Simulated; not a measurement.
# Structure: 1 layers of Pb on Ag(111)

1 layers of Pb on Ag(111); a = 2.892 Å in the plane. The picture shows the structure after relaxing the atoms with LDA.

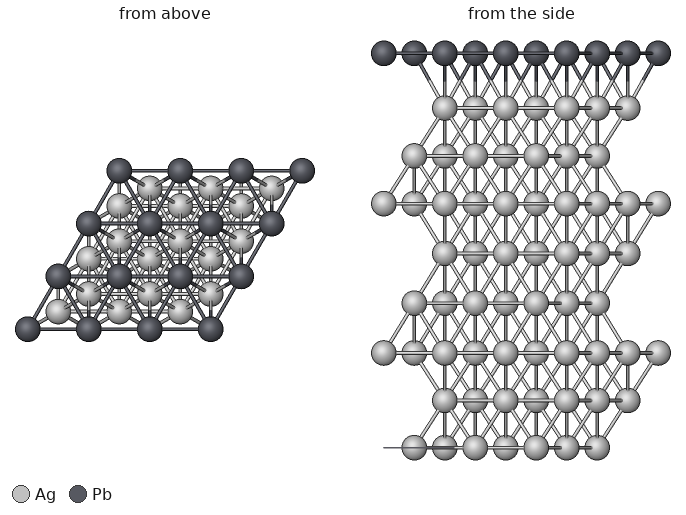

From the lowest to the highest nuclei the layer measures 18.71 Å. Around each Pb lie six Pb and three Ag, six at 2.89 Å and three at 3.09 Å.

Measured cost: 2 min on 4 threads of Arm Neoverse V1, shared host (relaxation of atoms, LDA, Ag8Pb, 9 atoms, k-mesh 18×18×1, cutoff 420 eV).
